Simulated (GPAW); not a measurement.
# Fe2 Mo8 Fe2 001: parallel and opposed starts, part 2 of 2

Does Fe2 Mo8 Fe2 001 prefer parallel or opposed moments, or none?

GPAW 26.7.0; PBE; plane waves with GPAW's PAW setups, scalar-relativistic.

So far. Step 2 (Start 1: ferro ++++): After 55 cycles the largest moment stands at 2.81 μB.

## 3. Start 2: antiferro ++--

An opposed order shows whether the pairs that it reverses prefer unlike signs.

The input, order2.py:

```python
import json
import numpy as np
from ase import Atoms
from ase.parallel import paropen, parprint
from gpaw import GPAW

atoms = Atoms(['Fe', 'Fe', 'Mo', 'Mo', 'Mo', 'Mo', 'Mo', 'Mo', 'Mo', 'Mo', 'Fe', 'Fe'],
    cell=[[3.147, 0.0, 0.0],
         [0.0, 3.147, 0.0],
         [0.0, 0.0, 28.159766]],
    scaled_positions=[[0.0, 0.0, 0.21307],
         [0.5, 0.5, 0.255382],
         [0.0, 0.0, 0.30447],
         [0.5, 0.5, 0.360336],
         [0.0, 0.0, 0.416202],
         [0.5, 0.5, 0.472067],
         [0.0, 0.0, 0.527933],
         [0.5, 0.5, 0.583798],
         [0.0, 0.0, 0.639664],
         [0.5, 0.5, 0.69553],
         [0.0, 0.0, 0.744618],
         [0.5, 0.5, 0.78693]],
    pbc=True,
    magmoms=[2.6, 2.6, 0.0, 0.0, 0.0, 0.0, 0.0, 0.0, 0.0, 0.0, -2.6, -2.6])
atoms.calc = GPAW(mode={'name': 'pw', 'ecut': 450},
    xc='PBE',
    kpts={'size': (20, 20, 1), 'gamma': True},
    occupations={'name': 'fermi-dirac', 'width': 0.05},
    convergence={'density': 1e-05, 'energy': 1e-05},
    maxiter=200,
    mixer={'name': 'pulay', 'beta': 0.03, 'nmaxold': 8, 'weight': 100},
    symmetry={'tolerance': 1e-4},
    txt='order2.txt')
e = atoms.get_potential_energy(force_consistent=True)
res = {'free_energy': e, 'energy_sigma0': atoms.get_potential_energy(), 'fermi_energy': atoms.calc.get_fermi_level()}
res['moments'] = atoms.get_magnetic_moments().tolist()
res['total'] = atoms.get_magnetic_moment()
parprint('site moments (muB):', np.round(res['moments'], 3))
parprint(f"total moment: {res['total']:.3f} muB")
parprint(f'free energy: {e:.6f} eV')
atoms.calc.write('order2.gpw')
with paropen('results.json', 'w') as f:
    json.dump(res, f)
```

Run with:

```console
> OMP_NUM_THREADS=1 mpirun -n 8 gpaw python order2.py > order2.log
```

Numbers of over 12 decimals in the logs are rounded to 6 here.

Log:

```text
site moments (muB): [ 2.806  2.012 -0.209  0.011 -0.065  0.081 -0.081  0.065 -0.011  0.209
 -2.012 -2.806]
total moment: 0.000 muB
free energy: -122.308855 eV

--- order2.txt ---
Input parameters:
  mode=PW(ecut=450),
  convergence={'density': 1e-05, 'energy': 1e-05},
  kpts=MonkhorstPack(size=(20, 20, 1), gamma=True),
  maxiter=200,
  mixer=Pulay(name='pulay', nmaxold=8, beta=0.03, weight=100, sigma=0.015, g_ss=None),
  occupations=Occupations(name='fermi-dirac', width=0.05),
  symmetry=Symmetry(tolerance=0.0001),
  xc=XC(name='PBE')

Diagonalizing LCAO Hamiltonian
Converting LCAO to pw mode
   .-------.
  /|       |
 * |       |
 | |       |
 | |       |
 | |       |
 | |       |
 | |       |
 | |  Fe   |
 | |       |
 | |       |
 Fe|       |
 | |  Mo   |
 | |       |
 | |       |
 Mo|       |
 | |  Mo   |
 | |       |
 | |       |
 Mo|  Mo   |
 | |       |
 | |       |
 Mo|       |
 | |  Mo   |
 | |       |
 | |       |
 Mo|       |
 | |  Fe   |
 | |       |
 | |       |
 Fe|       |
 | |       |
 | |       |
 | |       |
 | |       |
 | .-------.
 |/       /
 *-------*

Atoms  # Å, Bohr magnetons
|    | symbol |        x |        y |         z |    initial magnetic moments |
|----|--------|----------|----------|-----------|-----------------------------|
|  0 |     Fe | 0.000000 | 0.000000 |  6.000001 | ( 0.0000,  0.0000,  2.6000) |
|  1 |     Fe | 1.573500 | 1.573500 |  7.191497 | ( 0.0000,  0.0000,  2.6000) |
|  2 |     Mo | 0.000000 | 0.000000 |  8.573804 | ( 0.0000,  0.0000,  0.0000) |
|  3 |     Mo | 1.573500 | 1.573500 | 10.146977 | ( 0.0000,  0.0000,  0.0000) |
|  4 |     Mo | 0.000000 | 0.000000 | 11.720151 | ( 0.0000,  0.0000,  0.0000) |
|  5 |     Mo | 1.573500 | 1.573500 | 13.293296 | ( 0.0000,  0.0000,  0.0000) |
|  6 |     Mo | 0.000000 | 0.000000 | 14.866470 | ( 0.0000,  0.0000,  0.0000) |
|  7 |     Mo | 1.573500 | 1.573500 | 16.439615 | ( 0.0000,  0.0000,  0.0000) |
|  8 |     Mo | 0.000000 | 0.000000 | 18.012789 | ( 0.0000,  0.0000,  0.0000) |
|  9 |     Mo | 1.573500 | 1.573500 | 19.585962 | ( 0.0000,  0.0000,  0.0000) |
| 10 |     Fe | 0.000000 | 0.000000 | 20.968269 | ( 0.0000,  0.0000, -2.6000) |
| 11 |     Fe | 1.573500 | 1.573500 | 22.159765 | ( 0.0000,  0.0000, -2.6000) |

Unit cell  # Å
| periodic |        x |        y |         z |   lengths |    angles |
|----------|----------|----------|-----------|-----------|-----------|
|      yes | 3.147000 | 0.000000 |  0.000000 |  3.147000 | 90.000000 |
|      yes | 0.000000 | 3.147000 |  0.000000 |  3.147000 | 90.000000 |
|      yes | 0.000000 | 0.000000 | 28.159766 | 28.159766 | 90.000000 |

Number of symmetries: 8

BZ-sampling:
  Number of BZ points: 400
  Number of IBZ points: 66

  Monkhorst-Pack size: [20, 20, 1]
  Monkhorst-Pack shift: [0.025, 0.025, 0.0]

Plane wave coefficients: 6129
Cutoff: 450.000000 eV

Spin-components: 2 (collinear spins)
Bands:           91
Projectors:      72
Spin-degeneracy: 1
Datatype:        complex128

Parallelization:
  kpt:    8
  domain: 1
  band:   1

Density:
  Valence electrons: 144.0
  Components: 2
  Grid points: [ 16  16 140]
  Charge: 0.0  # |e|

Potential:
  Grid points: [ 16  16 140]

[... setups left out ...]
Reference energy: -1019550.399452  # eV

eigensolver:
  PPCG
  Converge bands: occupied
  niter=2

density mixing:
  Pulay-Mixer
  Linear mixing parameters: 0.03
  Old densities: 8
  Fourier metric: weight=100, sigma=0.015

occupation numbers:
  Fermi-Dirac:
    width: 0.0500  # eV

poisson solver:
  ecut: 3600.000000  # eV

xc functional:
  name: PBE with 2 nearest neighbor stencil

convergence criteria:
- Maximum integral of absolute [dens]ity change: 1e-05 electrons / valence electron
- Maximum [total energy] change in last 3 cyles: 1e-05 eV / valence electron
- Maximum integral of absolute [eigenst]ate change: 4e-08 eV^2 / valence electron
maximum number of iterations: 200

SCF iterations
|iter     |      energy | eigst |  dens |  magmom |
|---------|-------------|-------|-------|---------|
|iter:   1|       0s | -134.684894 | +0.54 |       |  +0.0000|
|iter:   2|      16s | -137.260865 | -0.45 | -0.79 |  -0.0000|
|iter:   3|      32s | -130.120541 | -0.94 | -0.85 |  -0.0000|
|iter:   4|      48s | -128.015108 | -1.50 | -0.93 |  +0.0000|
|iter:   5|      63s | -124.296968 | -0.97 | -1.00 |  -0.0000|
|iter:   6|      78s | -122.730415 | -1.08 | -1.15 |  +0.0000|
|iter:   7|      94s | -122.260876 | -1.58 | -1.31 |  -0.0000|
|iter:   8|     110s | -122.156819 | -1.69 | -1.40 |  +0.0000|
|iter:   9|     126s | -122.152146 | -1.81 | -1.58 |  -0.0000|
|iter:  10|     141s | -122.107488 | -2.17 | -1.58 |  +0.0003|
[... 39 iterations left out ...]
|iter:  50|     753s | -122.261523c| -7.58c| -4.41 |  +0.0000|
|iter:  51|     760s | -122.261523c| -7.86c| -4.50 |  +0.0000|
|iter:  52|     768s | -122.261523c| -7.97c| -4.53 |  +0.0000|
|iter:  53|     776s | -122.261523c| -8.00c| -4.56 |  +0.0000|
|iter:  54|     783s | -122.261523c| -8.28c| -4.57 |  +0.0000|
|iter:  55|     791s | -122.261522c| -7.95c| -4.60 |  +0.0000|
|iter:  56|     799s | -122.261521c| -8.00c| -4.67 |  +0.0000|
|iter:  57|     806s | -122.261521c| -8.10c| -4.77 |  +0.0000|
|iter:  58|     814s | -122.261520c| -8.13c| -4.90 |  +0.0000|
|iter:  59|     821s | -122.261520c| -8.10c| -5.01c|  +0.0000|

Converged in 59 steps
Energy contributions relative to reference atoms: (reference = -1019550.399452)

Energy contributions:
  Kinetic:         -70.199703
  Coulomb:          30.774284
  Zero:             -1.559301
  External:          0.000000
  Xc:              -81.229465
  Entropy:          -0.094671
  Spinorbit:         0.000000
  ----------------------------
  Free energy:    -122.308855
  Extrapolated:   -122.261520

dipole moment: (-62.442924, -62.442924, -0.000531)  # |e|*Ang

Total magnetic moment: (0.000000, 0.000000, 0.000000)

Local magnetic moments
|        x |        y |         z |
|----------|----------|-----------|
| 0.000000 | 0.000000 |  2.805794 |  # Fe   0
| 0.000000 | 0.000000 |  2.011884 |  # Fe   1
| 0.000000 | 0.000000 | -0.208831 |  # Mo   2
| 0.000000 | 0.000000 |  0.010576 |  # Mo   3
| 0.000000 | 0.000000 | -0.065072 |  # Mo   4
| 0.000000 | 0.000000 |  0.081314 |  # Mo   5
| 0.000000 | 0.000000 | -0.081314 |  # Mo   6
| 0.000000 | 0.000000 |  0.065072 |  # Mo   7
| 0.000000 | 0.000000 | -0.010576 |  # Mo   8
| 0.000000 | 0.000000 |  0.208831 |  # Mo   9
| 0.000000 | 0.000000 | -2.011884 |  # Fe  10
| 0.000000 | 0.000000 | -2.805794 |  # Fe  11

Fermi level: 6.365
Eigenvalues  # (at kpt = [-0.000, -0.000, 0.000])
| band index |      eig [eV] | occ [0-1] |      eig [eV] | occ [0-1] |
|------------|---------------|-----------|---------------|-----------|
|          0 |       -54.927 |     1.000 |       -54.927 |     1.000 |
|        ... |               |           |               |           |
|         67 |         5.563 |     1.000 |         5.563 |     1.000 |
|         68 |         5.563 |     1.000 |         5.563 |     1.000 |
|         69 |         5.778 |     1.000 |         5.778 |     1.000 |
|         70 |         5.985 |     1.000 |         5.985 |     1.000 |
|         71 |         5.987 |     0.999 |         5.987 |     0.999 |
|         72 |         5.987 |     0.999 |         5.987 |     0.999 |
|         73 |         6.337 |     0.636 |         6.337 |     0.636 |
|         74 |         6.337 |     0.636 |         6.337 |     0.636 |
|         75 |         6.371 |     0.474 |         6.371 |     0.474 |
|         76 |         6.468 |     0.113 |         6.468 |     0.113 |
|         77 |         6.864 |     0.000 |         6.864 |     0.000 |
|         78 |         6.960 |     0.000 |         6.960 |     0.000 |
|         79 |         6.967 |     0.000 |         6.967 |     0.000 |
|         80 |         6.967 |     0.000 |         6.967 |     0.000 |
|         81 |         7.021 |     0.000 |         7.021 |     0.000 |
|         82 |         7.582 |     0.000 |         7.582 |     0.000 |
|        ... |               |           |               |           |
|         90 |         8.958 |     0.000 |         8.958 |     0.000 |

No gap
No difference between direct/indirect transitions
```

Wall time 14 min (8 MPI ranks of Arm Neoverse V2, shared host); peak memory 3.3 GiB; 1.9 h of CPU time.

Spin moment in the augmentation sphere by atom:

| atom | spin moment in the augmentation sphere (μB) |
| --- | --- |
| Fe1 | 2.81 |
| Fe2 | 2.01 |
| Mo3 | -0.21 |
| Mo4 | 0.01 |
| Mo5 | -0.07 |
| Mo6 | 0.08 |
| Mo7 | -0.08 |
| Mo8 | 0.07 |
| Mo9 | -0.01 |
| Mo10 | 0.21 |
| Fe11 | -2.01 |
| Fe12 | -2.81 |

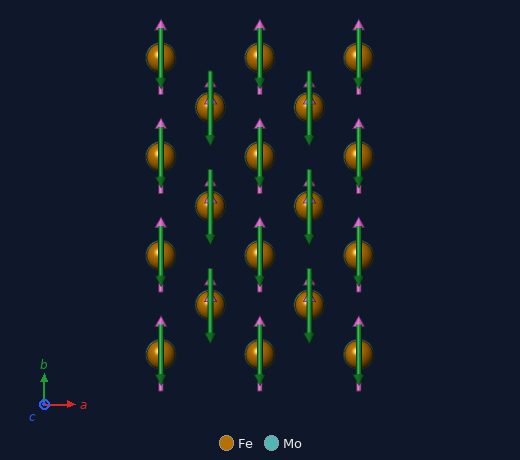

Spin moment in the augmentation sphere as arrows, the longest 2.81 μB. Up and down stand for the sign. Arrows give size and sign along the axis of quantisation, drawn up and down the page. Each arrow also spans its atom, so small moments look longer than they are. The two directions have two colours. 2×3×1 cells are drawn. Some periodic images of atoms are drawn too.

Read from the output:

```
net moment  : 0 μB
final state : antiferromagnetic
```

It lies 2.54 meV a seeded atom under the first start, and its largest moment is 2.81 μB against 2.81 μB.

## 4. Energies of the orders

These are free energies at a smearing of 0.05 eV, so its entropy term is in the differences. They are divided by the number of seeded atoms, so that cells of unlike size compare.

Orders:

| start | final state | typed order kept | energy over the lowest (meV a seeded atom) | largest site moment (μB) | net moment (μB a primitive cell) | mesh matched | CPU time (s) |
| --- | --- | --- | --- | --- | --- | --- | --- |
| ferro ++++ | ferromagnetic | yes | 2.537 | 2.81 | 9.15 | yes | 6922 |
| antiferro ++-- | antiferromagnetic | yes | 0 | 2.806 | 0 | yes | 6794 |

## 5. Summary of results

* lowest state found: antiferromagnetic (typed antiferro ++--)
* largest site moment: 2.81 μB
* next state: ferromagnetic, 2.54 meV a seeded atom higher

What this shows: The lowest state found is antiferromagnetic, reached from the start antiferro ++--, with moments up to 2.81 μB. The two lowest states lie so close that the mesh, the functional or spin–orbit coupling could swap them. Only 2 starts are shown; other collinear patterns, canted and longer-period orders are not.

[Logs and program files are shortened in this print: banners, set-up blocks, solver, clock and traceback lines can be left out without a mark of their own.]

[Logs are printed without paths, hosts, clocks, repeated set-up lines and the standing remarks that a program may print on its own settings, such as how far it seeks lower states.]

[Hosts, paths, dates, database ids (printed as entryN), source tags and the programs' standing remarks are cut or masked in the printed files.]

[Where a cell is said to come from a database of computed structures, the database is the Materials Project.]
